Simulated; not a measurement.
# Li2O (111) on Zr(0001): work function and capacitance, part 3 of 6

Aim: how a film of Li2O (111) changes the work function of Zr(0001), and how thick it looks to a field.

Plane-wave DFT, LDA, built-in PAW.

So far, work function, upper face (eV): step 2 (the bare metal) 4.31; step 3 (7 atoms, units 1) 2.36.

## (6) Field on, atoms free, 7 atoms, units 1, field 0.1 V/Å

Now the atoms may follow the field. A weak field makes forces of meV/Å to tens of meV/Å, so the force tolerance is set well below the usual one.

The input, input.yaml:

```yaml
crystal:
  lattice:
    - [3.2668333279, -2.9e-09, 0.0]
    - [-1.6334166614, 2.8291606533, 0.0]
    - [0.0, 0.0, 29.5272685544]
  atoms:
    - { symbol: Zr, position: [0.3333333333, 0.6666666667, 0.3048029987] }
    - { symbol: Zr, position: [0.0, 0.0, 0.3911456667] }
    - { symbol: Zr, position: [0.3333333333, 0.6666666667, 0.4756774848] }
    - { symbol: Zr, position: [0.0, 0.0, 0.5593224282] }
    - { symbol: Li, position: [0.3333333333, 0.6666666667, 0.6274186976] }
    - { symbol: O, position: [1.0, 0.0, 0.6416703595] }
    - { symbol: Li, position: [0.6666666667, 0.3333333333, 0.6634367271] }
kpoints:
  mp_grid: { grid: [12, 12, 1] }
hamiltonian:
  xc: lda
scf:
  occupations: { method: fermi_dirac, width: 0.1 }
  convergence: { dr2_threshold: 1.0e-10 }
efield:
  axis: 3
  dipole_correction: true
  ramp_position: 0.97
  ramp_width: 0.06
  amplitude: 0.1
relax:
  f_tol: 0.001
  max_steps: 60
  constraints: [{ sites: [0, 1] }]
output:
  write_potential: true
  write_density: true
  volumetric_format: npy
```

Launch:

```console
$ dft run input.yaml --threads 4 --pin off --max-ram 8192MiB --backend cpu --events-out ev --progress --plain --runs-dir out
```

Numbers of over 12 decimals in the logs are rounded to 6 here.

The log of the run:

```text
[...]
Crystal: 7 atoms, lattice volume = 272.903 Å³
Basis set: ecut = 420 eV, 5439 PW (Γ)
Bands: 37, of which v1, the nominal top of the filled ones, is band 30 counted from 1 (29 counted from 0)
Symmetry: 6 space group operations
[...]
k-points: 19 of 144 (time reversal used)
[...]
SCF iter   1: F=—  HF=-17275.309107 eV  |F-HF|=—  |Δ(HF+E_count)|=         —  Δρ=5.61e-2  dr2=1.11e2  ethr=3.10e-3  p=0.072 e·Å  D=4.75e-2 V/Å  ΔV_dip=-1.40 eV  dr2_dipole=4.27e1  V_vac-E_F(+/−)=8.79/7.48 eV  ⟨swp⟩=10.9  Hψ=3679  notcnv=0
[...]
SCF iter  21: F=-17269.274201 eV  HF=-17269.274201 eV  |F-HF|=0.00e0  |Δ(HF+E_count)|=  3.02e-10  Δρ=4.08e-8  dr2=6.99e-12  ethr=1.00e-12  p=0.185 e·Å  D=1.23e-1 V/Å  ΔV_dip=-3.62 eV  dr2_dipole=9.29e-13  V_vac-E_F(+/−)=2.88/3.79 eV  ⟨swp⟩=8.4  Hψ=3924  notcnv=0
SCF 1 converged in 21 iterations: F = -17269.274201 eV  dr2 = 6.99e-12
[...]
relax step   1: F+E_penalty+E_count = -17269.27420114 eV  Δ(F+E_penalty+E_count) = +0.000e0 eV  max|allowed force component| = 2.460e-2 eV/Å  Δτ_max = 0.0000 Å  (21 SCF iters, accepted)
[...]
SCF iter   9: F=-17269.274246 eV  HF=-17269.274246 eV  |F-HF|=7.28e-11  |Δ(HF+E_count)|=  3.64e-11  Δρ=8.03e-8  dr2=9.12e-11  ethr=1.00e-12  p=0.186 e·Å  D=1.23e-1 V/Å  ΔV_dip=-3.63 eV  dr2_dipole=2.43e-11  V_vac-E_F(+/−)=2.87/3.79 eV  ⟨swp⟩=6.3  Hψ=4178  notcnv=0
SCF 2 converged in 9 iterations: F = -17269.274246 eV  dr2 = 9.12e-11
relax step   2: F+E_penalty+E_count = -17269.27424559 eV  Δ(F+E_penalty+E_count) = -4.445e-5 eV  max|allowed force component| = 1.935e-2 eV/Å  Δτ_max = 0.0018 Å  (9 SCF iters, accepted)
SCF iter   1: F=—  HF=-17269.275035 eV  |F-HF|=—  |Δ(HF+E_count)|=         —  Δρ=4.27e-4  dr2=2.24e-3  ethr=1.84e-4  p=0.186 e·Å  D=1.23e-1 V/Å  ΔV_dip=-3.63 eV  dr2_dipole=5.68e-4  V_vac-E_F(+/−)=2.88/3.79 eV  ⟨swp⟩=2.9  Hψ=1232  notcnv=0
[...]
SCF iter  11: F=-17269.274344 eV  HF=-17269.274344 eV  |F-HF|=1.09e-11  |Δ(HF+E_count)|=   3.15e-9  Δρ=7.21e-8  dr2=5.50e-11  ethr=1.00e-12  p=0.189 e·Å  D=1.25e-1 V/Å  ΔV_dip=-3.70 eV  dr2_dipole=1.92e-11  V_vac-E_F(+/−)=2.81/3.79 eV  ⟨swp⟩=6.6  Hψ=4489  notcnv=0
SCF 3 converged in 11 iterations: F = -17269.274344 eV  dr2 = 5.50e-11
[...]
relax step   3: F+E_penalty+E_count = -17269.27434365 eV  Δ(F+E_penalty+E_count) = -9.806e-5 eV  max|allowed force component| = 6.132e-3 eV/Å  Δτ_max = 0.0117 Å  (11 SCF iters, accepted)
[...]
relax step   4: F+E_penalty+E_count = -17269.27435683 eV  Δ(F+E_penalty+E_count) = -1.317e-5 eV  max|allowed force component| = 6.437e-3 eV/Å  Δτ_max = 0.0027 Å  (10 SCF iters, accepted)
SCF iter   1: F=—  HF=-17269.274645 eV  |F-HF|=—  |Δ(HF+E_count)|=         —  Δρ=6.70e-5  dr2=4.38e-4  ethr=3.70e-6  p=0.189 e·Å  D=1.25e-1 V/Å  ΔV_dip=-3.70 eV  dr2_dipole=1.39e-4  V_vac-E_F(+/−)=2.81/3.79 eV  ⟨swp⟩=1.0  Hψ=1007  notcnv=0
[...]
SCF iter   8: F=-17269.274363 eV  HF=-17269.274363 eV  |F-HF|=1.09e-11  |Δ(HF+E_count)|=  1.09e-10  Δρ=1.03e-7  dr2=5.70e-11  ethr=1.00e-12  p=0.189 e·Å  D=1.25e-1 V/Å  ΔV_dip=-3.69 eV  dr2_dipole=1.01e-12  V_vac-E_F(+/−)=2.81/3.79 eV  ⟨swp⟩=7.7  Hψ=3927  notcnv=0
SCF 5 converged in 8 iterations: F = -17269.274363 eV  dr2 = 5.70e-11
relax step   5: F+E_penalty+E_count = -17269.27436312 eV  Δ(F+E_penalty+E_count) = -6.291e-6 eV  max|allowed force component| = 9.848e-4 eV/Å  Δτ_max = 0.0011 Å  (8 SCF iters, accepted)
[...]
SCF converged after 8 iterations
Free energy (F): -17269.274363 eV
[...]
Internal energy: -17269.030344 eV  (E = F + TS)
E sigma→0 (E₀):  -17269.152353 eV
Entropy (-TS):   -0.244020 eV (-34.860 meV/atom)
Fermi energy:    3.473096 eV
Dipole field:    D = 0.125111 V/Å  (p = 0.188687 e·Å, saw-weighted, corrected)
Work function:   not extracted (applied field tilts the vacuum); planar V_es + V_field profile in the machine report
[...]
--- Forces (eV/Å), atoms counted from 1 ---
  atom   1  Zr     0.00000000     0.00000000     0.78541391
  atom   2  Zr    -0.00000000     0.00000000    -0.78471898
  atom   3  Zr     0.00000000     0.00000000    -0.00080589
  atom   4  Zr     0.00000000    -0.00000000     0.00021738
  atom   5  Li     0.00000000     0.00000000     0.00096445
  atom   6  O     -0.00000000    -0.00000000     0.00000227
  atom   7  Li     0.00000000    -0.00000000    -0.00098483
  max |Σ_I F_I| component: 8.83e-5 eV/Å
--- Band table (eV; the first three rows and the last of 19) ---
  k-point 0: bands = [... 26 lower, 3.3537, 3.4469, 4.0644, 4.1739, 4.1739, 4.2183, 4.2183, 4.4385, ... 3 higher]
  k-point 1: bands = [... 26 lower, 3.3505, 3.4983, 3.7523, 3.9597, 4.0341, 4.1078, 4.3038, 4.3633, ... 3 higher]
  k-point 2: bands = [... 26 lower, 3.0313, 3.2266, 3.4012, 3.6475, 3.7919, 3.8677, 4.1723, 4.5509, ... 3 higher]
  k-point 18: bands = [... 26 lower, 2.3751, 2.7291, 2.9356, 3.2354, 3.5639, 3.6114, 3.6656, 3.7565, ... 3 higher]
--- Relaxed structure (5 steps of the walk, 5 accepted, 0 SCFs on fresh bases) ---
  F+E_penalty+E_count = -17269.27436312 eV   max|allowed force component| = 9.848e-4 eV/Å
  atoms:
    - { symbol: Zr, position: [0.333333, 0.666667, 0.304803] }
    - { symbol: Zr, position: [-4.229421046129526e-17, -4.720335989272344e-17, 0.391146] }
    - { symbol: Zr, position: [0.333333, 0.666667, 0.475725] }
[...]
- { symbol: Li, position: [0.333333, 0.666667, 0.627478] }
    - { symbol: O, position: [1.0, -4.72033600607445e-17, 0.642057] }
    - { symbol: Li, position: [0.666667, 0.333333, 0.663307] }
```

Wall time 31 s (4 threads of Arm Neoverse V1, shared host); peak memory 0.59 GiB.

Relaxation path:

```
step  energy less that of the first step (eV)  largest force component (eV/Å)
   1                                   0.0000                          0.0246
   2                                   0.0000                          0.0194
   3                                  -0.0001                          0.0061
   4                                  -0.0002                          0.0064
   5                                  -0.0002                          0.0010
```

Forces are held to the 6 operations that the run works with; a distortion that breaks them can't arise in this run.

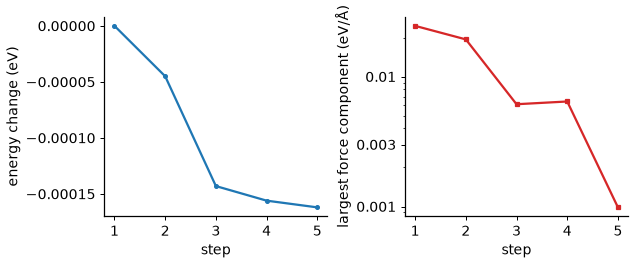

Energy and largest force along the relaxation.

The atoms that moved most (Å):

```
atom     dx     dy     dz  length
  O6  0.000  0.000  0.011   0.011
```

The relaxed structure:

```xyz
7
Lattice="3.2668 0.0000 0.0000 -1.6334 2.8292 0.0000 0.0000 0.0000 29.5273" Properties=species:S:1:pos:R:3
Zr    0.0000    1.8861    9.0000
Zr    0.0000    0.0000   11.5495
Zr    0.0000    1.8861   14.0469
Zr    0.0000    0.0000   16.5139
Li    0.0000    1.8861   18.5277
O     3.2668    0.0000   18.9582
Li    1.6334    0.9431   19.5856
```

This step gave:

- energy at zero smearing: -17269.1524 eV
- dipole along the normal: 0.1887 e·Å

The relaxation took 5 steps and lowered the energy by 1.6e-4 eV; the largest force on the free atoms ends at 9.8e-4 eV/Å.

The dipole is 0.189 e·Å.

## (7) Relaxing in the field, 7 atoms, units 1, field -0.1 V/Å

The opposite sign, again from the field-free geometry; the difference of the two cancels what relaxes without a field.

input.yaml: that of step 6 with these lines changed.

```diff
@@ -25,3 +25,3 @@
   ramp_width: 0.06
-  amplitude: 0.1
+  amplitude: -0.1
 relax:
```

The log of the run:

```text
[...]
Crystal: 7 atoms, lattice volume = 272.903 Å³
Basis set: ecut = 420 eV, 5439 PW (Γ)
Bands: 37, of which v1, the nominal top of the filled ones, is band 30 counted from 1 (29 counted from 0)
Symmetry: 6 space group operations
[...]
k-points: 19 of 144 (time reversal used)
[...]
SCF iter   1: F=—  HF=-17275.322201 eV  |F-HF|=—  |Δ(HF+E_count)|=         —  Δρ=5.60e-2  dr2=1.11e2  ethr=3.10e-3  p=-0.072 e·Å  D=-4.76e-2 V/Å  ΔV_dip=1.40 eV  dr2_dipole=4.19e1  V_vac-E_F(+/−)=7.44/8.68 eV  ⟨swp⟩=10.8  Hψ=3691  notcnv=0
[...]
SCF iter  21: F=-17269.253789 eV  HF=-17269.253789 eV  |F-HF|=3.64e-11  |Δ(HF+E_count)|=   3.51e-9  Δρ=9.54e-8  dr2=6.65e-11  ethr=1.00e-12  p=0.019 e·Å  D=1.23e-2 V/Å  ΔV_dip=-0.36 eV  dr2_dipole=8.07e-12  V_vac-E_F(+/−)=1.88/4.88 eV  ⟨swp⟩=8.1  Hψ=4867  notcnv=0
SCF 1 converged in 21 iterations: F = -17269.253789 eV  dr2 = 6.65e-11
[...]
relax step   1: F+E_penalty+E_count = -17269.25378936 eV  Δ(F+E_penalty+E_count) = +0.000e0 eV  max|allowed force component| = 2.592e-2 eV/Å  Δτ_max = 0.0000 Å  (21 SCF iters, accepted)
[...]
SCF iter   9: F=-17269.253841 eV  HF=-17269.253841 eV  |F-HF|=4.37e-11  |Δ(HF+E_count)|=  1.82e-11  Δρ=7.03e-8  dr2=7.94e-11  ethr=1.00e-12  p=0.018 e·Å  D=1.20e-2 V/Å  ΔV_dip=-0.35 eV  dr2_dipole=3.88e-12  V_vac-E_F(+/−)=1.89/4.88 eV  ⟨swp⟩=8.4  Hψ=3953  notcnv=0
SCF 2 converged in 9 iterations: F = -17269.253841 eV  dr2 = 7.94e-11
relax step   2: F+E_penalty+E_count = -17269.25384089 eV  Δ(F+E_penalty+E_count) = -5.153e-5 eV  max|allowed force component| = 2.103e-2 eV/Å  Δτ_max = 0.0017 Å  (9 SCF iters, accepted)
SCF iter   1: F=—  HF=-17269.254896 eV  |F-HF|=—  |Δ(HF+E_count)|=         —  Δρ=5.50e-4  dr2=3.65e-3  ethr=3.36e-4  p=0.018 e·Å  D=1.20e-2 V/Å  ΔV_dip=-0.35 eV  dr2_dipole=2.34e-4  V_vac-E_F(+/−)=1.89/4.88 eV  ⟨swp⟩=3.2  Hψ=1283  notcnv=0
[...]
SCF iter  12: F=-17269.253915 eV  HF=-17269.253915 eV  |F-HF|=1.46e-11  |Δ(HF+E_count)|=  1.09e-11  Δρ=5.02e-8  dr2=2.41e-11  ethr=1.00e-12  p=0.015 e·Å  D=9.89e-3 V/Å  ΔV_dip=-0.29 eV  dr2_dipole=1.20e-11  V_vac-E_F(+/−)=1.95/4.88 eV  ⟨swp⟩=7.2  Hψ=3482  notcnv=0
SCF 3 converged in 12 iterations: F = -17269.253915 eV  dr2 = 2.41e-11
relax step   3: F+E_penalty+E_count = -17269.25391453 eV  Δ(F+E_penalty+E_count) = -7.364e-5 eV  max|allowed force component| = 1.435e-2 eV/Å  Δτ_max = 0.0141 Å  (12 SCF iters, accepted)
[...]
relax step   4: F+E_penalty+E_count = -17269.25396703 eV  Δ(F+E_penalty+E_count) = -5.250e-5 eV  max|allowed force component| = 6.965e-3 eV/Å  Δτ_max = 0.0038 Å  (10 SCF iters, accepted)
SCF iter   1: F=—  HF=-17269.254257 eV  |F-HF|=—  |Δ(HF+E_count)|=         —  Δρ=9.49e-5  dr2=7.11e-4  ethr=9.35e-6  p=0.015 e·Å  D=1.00e-2 V/Å  ΔV_dip=-0.30 eV  dr2_dipole=2.11e-4  V_vac-E_F(+/−)=1.94/4.88 eV  ⟨swp⟩=1.0  Hψ=1007  notcnv=0
[...]
SCF iter   9: F=-17269.253974 eV  HF=-17269.253974 eV  |F-HF|=1.46e-11  |Δ(HF+E_count)|=  1.09e-11  Δρ=4.65e-8  dr2=4.23e-11  ethr=1.00e-12  p=0.015 e·Å  D=1.02e-2 V/Å  ΔV_dip=-0.30 eV  dr2_dipole=1.78e-12  V_vac-E_F(+/−)=1.94/4.88 eV  ⟨swp⟩=7.6  Hψ=3744  notcnv=0
SCF 5 converged in 9 iterations: F = -17269.253974 eV  dr2 = 4.23e-11
relax step   5: F+E_penalty+E_count = -17269.25397388 eV  Δ(F+E_penalty+E_count) = -6.846e-6 eV  max|allowed force component| = 7.422e-4 eV/Å  Δτ_max = 0.0016 Å  (9 SCF iters, accepted)
[...]
SCF converged after 9 iterations
Free energy (F): -17269.253974 eV
[...]
Internal energy: -17269.007296 eV  (E = F + TS)
E sigma→0 (E₀):  -17269.130635 eV
Entropy (-TS):   -0.246678 eV (-35.240 meV/atom)
Fermi energy:    3.437320 eV
Dipole field:    D = 0.010199 V/Å  (p = 0.015381 e·Å, saw-weighted, corrected)
Work function:   not extracted (applied field tilts the vacuum); planar V_es + V_field profile in the machine report
[...]
--- Forces (eV/Å), atoms counted from 1 ---
  atom   1  Zr     0.00000000     0.00000000     0.78233213
  atom   2  Zr     0.00000000    -0.00000000    -0.78215580
  atom   3  Zr     0.00000000     0.00000000     0.00014518
  atom   4  Zr    -0.00000000     0.00000000    -0.00001783
  atom   5  Li     0.00000000     0.00000000    -0.00074220
  atom   6  O     -0.00000000    -0.00000000     0.00009873
  atom   7  Li    -0.00000000    -0.00000000     0.00060675
  max |Σ_I F_I| component: 2.67e-4 eV/Å
--- Band table (eV; the first three rows and the last of 19) ---
  k-point 0: bands = [... 26 lower, 3.2331, 3.4344, 4.0214, 4.1358, 4.1358, 4.1822, 4.1822, 4.3989, ... 3 higher]
  k-point 1: bands = [... 26 lower, 3.3012, 3.4099, 3.7094, 3.9249, 4.0052, 4.0670, 4.2659, 4.3274, ... 3 higher]
  k-point 2: bands = [... 26 lower, 3.0000, 3.1910, 3.3672, 3.6122, 3.7035, 3.7988, 4.1374, 4.5144, ... 3 higher]
  k-point 18: bands = [... 26 lower, 2.3375, 2.6931, 2.9087, 3.1967, 3.5264, 3.5771, 3.6440, 3.7189, ... 3 higher]
--- Relaxed structure (5 steps of the walk, 5 accepted, 0 SCFs on fresh bases) ---
  F+E_penalty+E_count = -17269.25397388 eV   max|allowed force component| = 7.422e-4 eV/Å
  atoms:
    - { symbol: Zr, position: [0.333333, 0.666667, 0.304803] }
    - { symbol: Zr, position: [-4.229421046129526e-17, -4.720335989272344e-17, 0.391146] }
    - { symbol: Zr, position: [0.333333, 0.666667, 0.475633] }
    - { symbol: Zr, position: [-4.229421046129525e-17, -4.720335989272344e-17, 0.559386] }
    - { symbol: Li, position: [0.333333, 0.666667, 0.627360] }
    - { symbol: O, position: [1.0, -4.72033600607445e-17, 0.641287] }
    - { symbol: Li, position: [0.666667, 0.333333, 0.663605] }
```

Wall time 31 s (4 threads); peak memory 0.59 GiB; 2 min of CPU time.

Step by step:

```
step  energy less that of the first step (eV)  largest force component (eV/Å)
   1                                   0.0000                          0.0259
   2                                  -0.0001                          0.0210
   3                                  -0.0001                          0.0143
   4                                  -0.0002                          0.0070
   5                                  -0.0002                          0.0007
```

The run keeps the 6 symmetry operations that it works with, so distortions that break them were not tested.

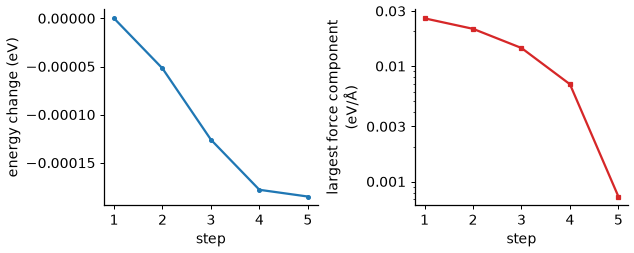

Energy and largest force along the relaxation.

The atoms that moved most (Å):

```
atom     dx     dy      dz  length
  O6  0.000  0.000  -0.011   0.011
```

Final coordinates:

```cif
data_structure
_symmetry_space_group_name_H-M 'P 1'
_symmetry_Int_Tables_number 1
_cell_length_a 3.2668
_cell_length_b 3.2668
_cell_length_c 29.5273
_cell_angle_alpha 90.000
_cell_angle_beta 90.000
_cell_angle_gamma 120.000
_cell_volume 272.90
loop_
_atom_site_label
_atom_site_type_symbol
_atom_site_fract_x
_atom_site_fract_y
_atom_site_fract_z
_atom_site_occupancy
Zr1 Zr 0.33333 0.66667 0.30480 1
Zr2 Zr 0.00000 0.00000 0.39115 1
Zr3 Zr 0.33333 0.66667 0.47563 1
Zr4 Zr 0.00000 0.00000 0.55939 1
Li5 Li 0.33333 0.66667 0.62736 1
O6 O 0.00000 0.00000 0.64129 1
Li7 Li 0.66667 0.33333 0.66361 1
```

This step gave:

* energy at zero smearing: -17269.1306 eV
* dipole along the normal: 0.01538 e·Å

The relaxation took 5 steps and lowered the energy by 1.8e-4 eV; the largest force on the free atoms ends at 7.4e-4 eV/Å.

The dipole is 0.0154 e·Å.

(Part 3 of 6 ends here.)

[Logs are printed without paths, hosts, clocks, repeated set-up lines and the standing remarks that a program may print on its own settings, such as how far it seeks lower states.]

[Hosts, paths, dates, database ids (printed as entryN), source tags and the programs' standing remarks are cut or masked in the printed files.]

[Maps of the electrostatic potential energy from the program leave out the sawtooth potential of an applied field or a dipole correction, so their vacuum need not be flat; planar profiles and work functions include it.]
